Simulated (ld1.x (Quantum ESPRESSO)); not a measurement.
**Changing the settings of a PAW potential for Pd**

One potential is built and tested. Then one design choice at a time is changed, to learn what it costs or gains.

Method: ld1.x (Quantum ESPRESSO) 7.5, PBE, scalar-relativistic.

### Step 1. Settings

Typed settings, in words:

```json
{
  "element": "palladium (Pd, Z = 46)",
  "type": "PAW",
  "frozen core": "[Ar] 3d10",
  "valence charge": "18",
  "reference configuration": "4s2 4p6 4d10 5s0 5p0",
  "partial waves": "4s (bound): rcut 1.45, rcutus 1.75 bohr; 5s (bound, empty): rcut 1.45, rcutus 1.75 bohr; 4p (bound): rcut 1.45, rcutus 1.85 bohr; 5p (bound, empty): rcut 1.45, rcutus 1.85 bohr; 4d (bound): rcut 1.90, rcutus 2.15 bohr; 4d channel at 1.35 Ry: rcut 1.90, rcutus 2.15 bohr",
  "local potential": "all-electron potential smoothed inside 1.35 bohr (lloc = -1)",
  "core correction": "Bessel-smoothed model core, default radius (core density twice the valence density)",
  "augmentation charge": "BESSEL, radius 1.10 bohr"
}
```

An earlier all-electron run gives the scale for the radii.

All-electron outer shells of the reference configuration (PBE, scalar-relativistic, ld1.x):

```json
{"shell": "3p", "level (eV)": "-516.07", "outermost node (bohr)": "0.15", "outermost maximum (bohr)": "0.34"}
{"shell": "3d", "level (eV)": "-325.51", "outermost node (bohr)": "–", "outermost maximum (bohr)": "0.28"}
{"shell": "4s", "level (eV)": "-85.33", "outermost node (bohr)": "0.45", "outermost maximum (bohr)": "0.85"}
{"shell": "4p", "level (eV)": "-51.20", "outermost node (bohr)": "0.46", "outermost maximum (bohr)": "0.91"}
{"shell": "4d", "level (eV)": "-4.05", "outermost node (bohr)": "0.45", "outermost maximum (bohr)": "1.10"}
{"shell": "5s", "level (eV)": "-3.32", "outermost node (bohr)": "1.15", "outermost maximum (bohr)": "2.67"}
{"shell": "5p", "level (eV)": "-0.31", "outermost node (bohr)": "1.32", "outermost maximum (bohr)": "4.52"}
```

### Step 2. Generation of the first potential

The input, Pd.in:

```
 &input
   title='Pd', zed=46., rel=1, dft='PBE', iswitch=3,
   config='[Kr] 4d10 5s0 5p0',
   nld=3, rlderiv=2.35, eminld=-8.0, emaxld=5.0, deld=0.04
 /
 &inputp
   pseudotype=3, lpaw=.true., tm=.true., lloc=-1, rcloc=1.35,
   nlcc=.true., new_core_ps=.true.,
   which_augfun='BESSEL', rmatch_augfun=1.10,
   file_pseudopw='Pd.UPF', file_wfcaegen='ae.wfc', file_wfcncgen='nc.wfc', file_beta='beta', file_chi='chi', file_wfcusgen='us.wfc'
 /
6
4S  1  0   2.00   0.00  1.45  1.75  0.0
5S  2  0   0.00   0.00  1.45  1.75  0.0
4P  2  1   6.00   0.00  1.45  1.85  0.0
5P  3  1   0.00   0.00  1.45  1.85  0.0
4D  3  2  10.00   0.00  1.90  2.15  0.0
4D  3  2   0.00   1.35  1.90  2.15  0.0
 &test
   configts(1)='4s2 4p6 4d10 5s0 5p0'
 /
```

Run with:

```bash
ld1.x < Pd.in > Pd.out
```

The output, Pd.out (without the banner and most projector matrices):

```text
     Program LD1 v.7.5
     --------------------------- All-electron run ----------------------------

     Pd
     scalar relativistic calculation

     atomic number is 46.00
     dft =PBE   lsd =0 sic =0 latt =0  beta=0.20 tr2=1.0E-14
     Exchange-correlation= PBE
                           (   1   4   3   4   0   0   0)
     mesh =1235 r(mesh) =  99.12271 a.u. xmin = -7.00 dx = 0.01250
     1 Ry =  13.60569312 eV, c = 137.03599908

     n l     nl                  e(Ry)          e(Ha)          e(eV)
     1 0     1S 1( 2.00)     -1776.1962      -888.0981    -24166.3802
     2 0     2S 1( 2.00)      -259.3229      -129.6615     -3528.2678
     2 1     2P 1( 6.00)      -232.4914      -116.2457     -3163.2072
     3 0     3S 1( 2.00)       -46.7496       -23.3748      -636.0611
     3 1     3P 1( 6.00)       -37.9302       -18.9651      -516.0664
     4 0     4S 1( 2.00)        -6.2717        -3.1359       -85.3312
     4 1     4P 1( 6.00)        -3.7630        -1.8815       -51.1986
     3 2     3D 1(10.00)       -23.9242       -11.9621      -325.5048
     4 2     4D 1(10.00)        -0.2975        -0.1487        -4.0476
     5 0     5S 1( 0.00)        -0.2441        -0.1221        -3.3218
     5 1     5P 1( 0.00)        -0.0230        -0.0115        -0.3132

     final scf error:  7.7E-16 reached in  27 iterations

     Etot =  -10091.788518 Ry,   -5045.894259 Ha, -137305.777636 eV

     Ekin =   10467.765978 Ry,    5233.882989 Ha,  142421.211579 eV
     Encl =  -24386.667587 Ry,  -12193.333794 Ha, -331797.515482 eV
     Eh   =    4114.946448 Ry,    2057.473224 Ha,   55986.698584 eV
     Exc  =    -287.833356 Ry,    -143.916678 Ha,   -3916.172318 eV

     normalization and overlap integrals

     s(1S/1S) =  1.000000  <r> =   0.0319  <r2> =    0.0014  r(max) =   0.0207
     s(2S/2S) =  1.000000  <r> =   0.1383  <r2> =    0.0226  r(max) =   0.1175
     s(2P/2P) =  1.000000  <r> =   0.1206  <r2> =    0.0178  r(max) =   0.0938
     s(3S/3S) =  1.000000  <r> =   0.3793  <r2> =    0.1646  r(max) =   0.3401
     s(3P/3P) =  1.000000  <r> =   0.3787  <r2> =    0.1666  r(max) =   0.3358
     s(4S/4S) =  1.000000  <r> =   0.9469  <r2> =    1.0171  r(max) =   0.8469
     s(4P/4P) =  1.000000  <r> =   1.0444  <r2> =    1.2533  r(max) =   0.9129
     s(3D/3D) =  1.000000  <r> =   0.3576  <r2> =    0.1526  r(max) =   0.2819
     s(4D/4D) =  1.000000  <r> =   1.5904  <r2> =    3.2563  r(max) =   1.1012
     s(5S/5S) =  1.000000  <r> =   3.4552  <r2> =   14.0373  r(max) =   2.6748
     s(5P/5P) =  1.000000  <r> =   6.4137  <r2> =   52.0723  r(max) =   4.5216

     ------------------------ End of All-electron run ------------------------

     --------------------- Generating PAW atomic setup --------------------

      Generating local potential from pseudized AE potential:
      Matching radius rcloc =   1.3500

      Local pseudo, rcloc= 1.345 Estimated cut-off energy=    14.12 Ry

      Computing core charge for nlcc:

       r > 0.61 : true rho core
      Core charge pseudized with two Bessel functions
      Integrated core pseudo-charge :  17.07
      Wfc-us  4S rcutus= 1.771  Estimated cut-off energy=    18.17 Ry
      Wfc-us  5S rcutus= 1.771  Estimated cut-off energy=    36.97 Ry
      Wfc-us  4P rcutus= 1.861  Estimated cut-off energy=    25.05 Ry
      Wfc-us  5P rcutus= 1.861  Estimated cut-off energy=    46.76 Ry
      Wfc-us  4D rcutus= 2.163  Estimated cut-off energy=    25.01 Ry
      Wfc-us  4D rcutus= 2.163  Estimated cut-off energy=    44.75 Ry

     Required augmentation: BESSEL   radius:    1.100000
     Suggested rho cutoff for augmentation:  81.88 Ry

     Estimated PAW energy = -511.760600 Ryd

     The PAW screened D coefficients
     6.69231     6.13743     0.00000     0.00000     0.00000     0.00000
     6.13743     3.61020     0.00000     0.00000     0.00000     0.00000
     0.00000     0.00000    -0.72517     0.88734     0.00000     0.00000
     0.00000     0.00000     0.88734     0.29690     0.00000     0.00000
     0.00000     0.00000     0.00000     0.00000    -0.37701     0.21767
     0.00000     0.00000     0.00000     0.00000     0.21767    -0.52850

     The PAW descreened D coefficients (US)
     6.88862    -0.35611     0.00000     0.00000     0.00000     0.00000
    -0.35611    -1.19097     0.00000     0.00000     0.00000     0.00000
     0.00000     0.00000     9.01453    -1.06524     0.00000     0.00000
     0.00000     0.00000    -1.06524    -0.95236     0.00000     0.00000
     0.00000     0.00000     0.00000     0.00000     9.35910     0.77426
     0.00000     0.00000     0.00000     0.00000     0.77426    -7.69418

     ------------------- End of pseudopotential generation -------------------

     [... the all-electron block is printed once more ...]


     Computing logarithmic derivative in   2.34580
     Computing logarithmic derivative in   2.34580
     Computing the partial wave expansion
     R is outside the sphere for l=    0 j= 0.00
     R is outside the sphere for l=    0 j= 0.00
     R is outside the sphere for l=    1 j= 0.00
     R is outside the sphere for l=    1 j= 0.00
     R is outside the sphere for l=    2 j= 0.00
     R is outside the sphere for l=    2 j= 0.00

     ---------------------- Testing the pseudopotential ----------------------

     Pd
     scalar relativistic calculation

     atomic number is 46.00   valence charge is 18.00
     dft = SLA  PW   PBX  PBC   lsd =0 sic =0 latt =0  beta=0.20 tr2=1.0E-14
     mesh =1235 r(mesh) =  99.12271 xmin = -7.00 dx = 0.01250

     n l     nl             e AE (Ry)        e PS (Ry)    De AE-PS (Ry)
     1 0     4S   1( 2.00)       -6.27173       -6.27172       -0.00001
     2 1     4P   1( 6.00)       -3.76303       -3.76302       -0.00001
     3 2     4D   1(10.00)       -0.29749       -0.29749       -0.00000
     2 0     5S   1( 0.00)       -0.24415       -0.24415        0.00000
     3 1     5P   1( 0.00)       -0.02302       -0.02304        0.00002

     eps = 6.1E-15  iter = 10

     Etot =  -10091.788518 Ry,   -5045.894259 Ha, -137305.777636 eV
     Etotps =  -511.760544 Ry,    -255.880272 Ha,   -6962.856912 eV

     Ekin =     344.630816 Ry,     172.315408 Ha,    4688.941128 eV
     Encl =    -794.698838 Ry,    -397.349419 Ha,  -10812.428514 eV
     Ehrt =     226.140899 Ry,     113.070449 Ha,    3076.803673 eV
     Ecxc =    -287.833421 Ry,    -143.916711 Ha,   -3916.173200 eV
     (Ecc =     -78.883096 Ry,     -39.441548 Ha,   -1073.259190 eV)

     ---------------------- End of pseudopotential test ----------------------
```

It took 2.8 s on 1 thread, shared host. (Generation and the later configuration tests together.)

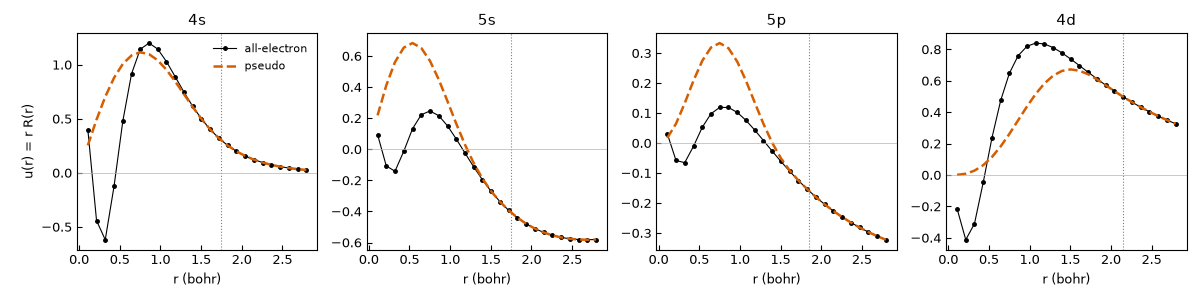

All-electron and pseudo partial waves (4s, 5s, 5p, 4d), with the matching radii dotted. The curves join 26 sampled radii, too few to resolve the innermost nodes.

### Step 3. Configuration tests

The input, Pd.test.in:

```
 &input
   title='Pd', zed=46., rel=1, dft='PBE', iswitch=2,
   config='[Kr] 4d10 5s0 5p0'
 /
 &test
   file_pseudo='Pd.UPF', nconf=8,
   configts(1)='4s2 4p6 4d10 5s0 5p0',
   configts(2)='4s2 4p6 4d9 5s0 5p0',
   configts(3)='4s2 4p6 4d8 5s0 5p0',
   configts(4)='4s2 4p6 4d7 5s0 5p0',
   configts(5)='4s1 4p6 4d10 5s0 5p0',
   configts(6)='4s2 4p6 4d8 5s1 5p0',
   configts(7)='4s2 4p6 4d9 5s1 5p0',
   configts(8)='4s2 4p6 4d9 5s0 5p1'
 /
```

Run with:

```bash
ld1.x < Pd.test.in > Pd.test.out
```

Pd.test.out, the pseudopotential blocks, each with the warnings that came before it:

```text
     ---------------------- Testing the pseudopotential ----------------------

     Pd
     scalar relativistic calculation

     atomic number is 46.00   valence charge is 18.00
     dft =SLA  PW   PBX  PBC   lsd =0 sic =0 latt =0  beta=0.20 tr2=1.0E-14
     mesh =1235 r(mesh) =  99.12271 xmin = -7.00 dx = 0.01250

     n l     nl             e AE (Ry)        e PS (Ry)    De AE-PS (Ry)
     1 0     4S   1( 2.00)       -6.27173       -6.27172       -0.00001
     2 1     4P   1( 6.00)       -3.76303       -3.76302       -0.00001
     3 2     4D   1(10.00)       -0.29749       -0.29749       -0.00000
     2 0     5S   1( 0.00)       -0.24415       -0.24415        0.00000
     3 1     5P   1( 0.00)       -0.02302       -0.02304        0.00002

     eps = 6.1E-15  iter = 10

     Etot =  -10091.788518 Ry,   -5045.894259 Ha, -137305.777636 eV
     Etotps =  -511.760544 Ry,    -255.880272 Ha,   -6962.856912 eV

     Ekin =     344.630816 Ry,     172.315408 Ha,    4688.941128 eV
     Encl =    -794.698838 Ry,    -397.349419 Ha,  -10812.428514 eV
     Ehrt =     226.140899 Ry,     113.070449 Ha,    3076.803673 eV
     Ecxc =    -287.833421 Ry,    -143.916711 Ha,   -3916.173200 eV
     (Ecc =     -78.883096 Ry,     -39.441548 Ha,   -1073.259190 eV)

     ---------------------- End of pseudopotential test ----------------------

     BEWARE! Errors in PS-KS equations
     Warning: n=1, l=0 expected 0 nodes, found 1
     Warning: n=2, l=0 expected 1 nodes, found 2
     Warning: n=2, l=1 expected 0 nodes, found 1
     ---------------------- Testing the pseudopotential ----------------------

     Pd
     scalar relativistic calculation

     atomic number is 46.00   valence charge is 18.00
     dft =SLA  PW   PBX  PBC   lsd =0 sic =0 latt =0  beta=0.20 tr2=1.0E-14
     mesh =1235 r(mesh) =  99.12271 xmin = -7.00 dx = 0.01250

     n l     nl             e AE (Ry)        e PS (Ry)    De AE-PS (Ry)
     1 0     4S   1( 2.00)       -7.10592       -7.10592        0.00000
     2 1     4P   1( 6.00)       -4.59111       -4.59111        0.00000
     3 2     4D   1( 9.00)       -1.07411       -1.07411        0.00000
     2 0     5S   1( 0.00)       -0.81158       -0.81158        0.00000
     3 1     5P   1( 0.00)       -0.45944       -0.45944        0.00000

     eps = 3.2E-29  iter =  3

     Etot =  -10091.118567 Ry,   -5045.559283 Ha, -137296.662487 eV
     Etotps =  -305.818186 Ry,    -152.909093 Ha,   -4160.868385 eV
     dEtot_ae =       0.669951 Ry
     dEtot_ps =     205.942358 Ry,   Delta E=    -205.272407 Ry

     Ekin =     -51.425425 Ry,     -25.712713 Ha,    -699.678557 eV
     Encl =       0.000000 Ry,       0.000000 Ha,       0.000000 eV
     Ehrt =       0.000000 Ry,       0.000000 Ha,       0.000000 eV
     Ecxc =    -254.392760 Ry,    -127.196380 Ha,   -3461.189828 eV
     (Ecc =     -78.883096 Ry,     -39.441548 Ha,   -1073.259190 eV)

     ---------------------- End of pseudopotential test ----------------------

     BEWARE! Errors in PS-KS equations
     ---------------------- Testing the pseudopotential ----------------------

     Pd
     scalar relativistic calculation

     atomic number is 46.00   valence charge is 18.00
     dft =SLA  PW   PBX  PBC   lsd =0 sic =0 latt =0  beta=0.20 tr2=1.0E-14
     mesh =1235 r(mesh) =  99.12271 xmin = -7.00 dx = 0.01250

     n l     nl             e AE (Ry)        e PS (Ry)    De AE-PS (Ry)
     1 0     4S   1( 2.00)       -8.12019       -8.12019        0.00000
     2 1     4P   1( 6.00)       -5.59285       -5.59285        0.00000
     3 2     4D   1( 8.00)       -2.00839       -2.00839        0.00000
     2 0     5S   1( 0.00)       -1.48819       -1.48819        0.00000
     3 1     5P   1( 0.00)       -1.03472       -1.03472        0.00000

     eps = 2.2E-29  iter =  3

     Etot =  -10089.588436 Ry,   -5044.794218 Ha, -137275.843995 eV
     Etotps =  -320.257408 Ry,    -160.128704 Ha,   -4357.324009 eV
     dEtot_ae =       2.200082 Ry
     dEtot_ps =     191.503136 Ry,   Delta E=    -189.303054 Ry

     Ekin =     -65.864647 Ry,     -32.932324 Ha,    -896.134181 eV
     Encl =       0.000000 Ry,       0.000000 Ha,       0.000000 eV
     Ehrt =       0.000000 Ry,       0.000000 Ha,       0.000000 eV
     Ecxc =    -254.392760 Ry,    -127.196380 Ha,   -3461.189828 eV
     (Ecc =     -78.883096 Ry,     -39.441548 Ha,   -1073.259190 eV)

     ---------------------- End of pseudopotential test ----------------------

     BEWARE! Errors in PS-KS equations
     ---------------------- Testing the pseudopotential ----------------------

     Pd
     scalar relativistic calculation

     atomic number is 46.00   valence charge is 18.00
     dft =SLA  PW   PBX  PBC   lsd =0 sic =0 latt =0  beta=0.20 tr2=1.0E-14
     mesh =1235 r(mesh) =  99.12271 xmin = -7.00 dx = 0.01250

     n l     nl             e AE (Ry)        e PS (Ry)    De AE-PS (Ry)
     1 0     4S   1( 2.00)       -9.26640       -9.26640        0.00000
     2 1     4P   1( 6.00)       -6.72078       -6.72078        0.00000
     3 2     4D   1( 7.00)       -3.06040       -3.06040        0.00000
     2 0     5S   1( 0.00)       -2.24747       -2.24747        0.00000
     3 1     5P   1( 0.00)       -1.70442       -1.70442        0.00000

     eps = 2.3E-29  iter =  3

     Etot =  -10087.063043 Ry,   -5043.531521 Ha, -137241.484272 eV
     Etotps =  -334.673053 Ry,    -167.336527 Ha,   -4553.458859 eV
     dEtot_ae =       4.725475 Ry
     dEtot_ps =     177.087491 Ry,   Delta E=    -172.362016 Ry

     Ekin =     -80.280293 Ry,     -40.140147 Ha,   -1092.269031 eV
     Encl =       0.000000 Ry,       0.000000 Ha,       0.000000 eV
     Ehrt =       0.000000 Ry,       0.000000 Ha,       0.000000 eV
     Ecxc =    -254.392760 Ry,    -127.196380 Ha,   -3461.189828 eV
     (Ecc =     -78.883096 Ry,     -39.441548 Ha,   -1073.259190 eV)

     ---------------------- End of pseudopotential test ----------------------

     BEWARE! Errors in PS-KS equations
     ---------------------- Testing the pseudopotential ----------------------

     Pd
     scalar relativistic calculation

     atomic number is 46.00   valence charge is 18.00
     dft =SLA  PW   PBX  PBC   lsd =0 sic =0 latt =0  beta=0.20 tr2=1.0E-14
     mesh =1235 r(mesh) =  99.12271 xmin = -7.00 dx = 0.01250

     n l     nl             e AE (Ry)        e PS (Ry)    De AE-PS (Ry)
     1 0     4S   1( 1.00)       -7.23603       -7.23603        0.00000
     2 1     4P   1( 6.00)       -4.70517       -4.70517        0.00000
     3 2     4D   1(10.00)       -1.14341       -1.14341        0.00000
     2 0     5S   1( 0.00)       -0.81761       -0.81761        0.00000
     3 1     5P   1( 0.00)       -0.46027       -0.46027        0.00000

     eps = 5.5E-28  iter =  3

     Etot =  -10085.058427 Ry,   -5042.529214 Ha, -137214.210087 eV
     Etotps =  -301.293894 Ry,    -150.646947 Ha,   -4099.312263 eV
     dEtot_ae =       6.730091 Ry
     dEtot_ps =     210.466650 Ry,   Delta E=    -203.736559 Ry

     Ekin =     -46.901134 Ry,     -23.450567 Ha,    -638.122435 eV
     Encl =       0.000000 Ry,       0.000000 Ha,       0.000000 eV
     Ehrt =       0.000000 Ry,       0.000000 Ha,       0.000000 eV
     Ecxc =    -254.392760 Ry,    -127.196380 Ha,   -3461.189828 eV
     (Ecc =     -78.883096 Ry,     -39.441548 Ha,   -1073.259190 eV)

     ---------------------- End of pseudopotential test ----------------------
```

7 tests gave no usable energy difference (4s2 4p6 4d9 5s0 5p0; 4s2 4p6 4d8 5s0 5p0; 4s2 4p6 4d7 5s0 5p0; 4s1 4p6 4d10 5s0 5p0; others); the test run stopped with "negative rho".

### Step 4. Logarithmic derivatives

Taken from the files of the generation run. The phase is arctan(r·u′/u) with u = r·R, unwrapped, with energies in Ry. A pole is an energy at which the radial function vanishes at the test radius. The pseudo phase is shifted by a multiple of π to meet the all-electron one at the reference energy. Levels narrower than the energy grid can be missing from the poles. Left out: p, d, where the overlap operator is not positive , so their phases aren't trusted. The last column is the largest difference on the grid between −1 and +1 Ry.

| channel | radius (bohr) | reference (Ry) | poles AE | poles PS | window around the reference with phases within 0.05 rad (Ry) | largest difference near zero (rad) |
| --- | --- | --- | --- | --- | --- | --- |
| s | 2.35 | -0.24 | -6.24, 3.39 | -6.24, 3.40 | the whole range | 0.000 |

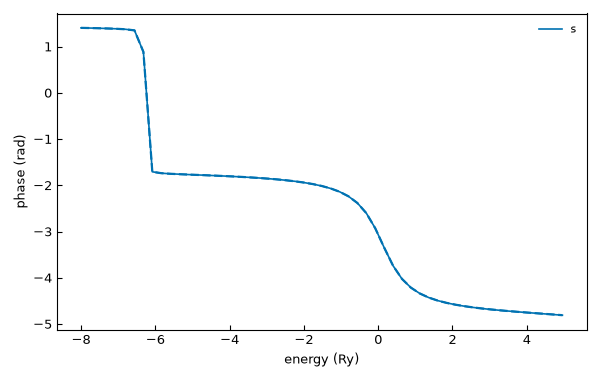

Phases by channel: all-electron solid, pseudo dashed.

### Step 5. Cutoff and ghost test in a Bessel basis

This step uses the generator's waves and projectors in a separate script. Basis: spherical Bessel functions vanishing at 20 bohr, q² up to the cutoff; potential fixed at the reference.

No cutoffs are read. The overlap operator is not positive in p, d (lowest eigenvalue -1854.229), so the test is not defined there. The ghost test is not conclusive.

(Continued in part 2 of 2.)
